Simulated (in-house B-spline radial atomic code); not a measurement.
System: Am⁵⁵⁺ (Z = 95, 40 electrons), configuration [Ar] 3d10 4s2 4p5 4d5 (open shells shared over both j by 2j + 1). Computed with an in-house B-spline radial code: Dirac-Hartree-Fock, average of configuration, Fermi nucleus, basis-set limit.

Wanted: the electron density ρ(r) on a logarithmic scale.

The density falls from 5.4×10⁶ electrons/bohr³ at the inner end (r = 0.00021 bohr) to 0.001 at r = 0.818 bohr, a common measure of the size of an atom or ion. The steps in the slope mark the shells; the radial density has its minima at 0.017, 0.072 and 0.23 bohr.

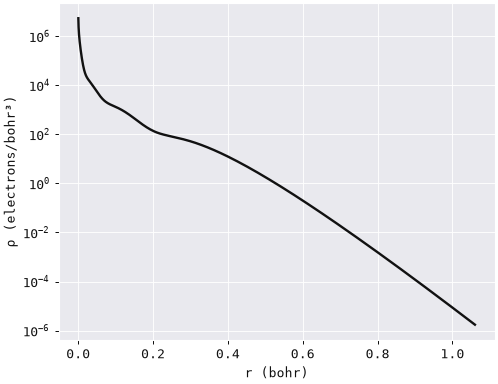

Time and hardware: the run behind this needed 0.56 s of wall time on one thread (processor not recorded).
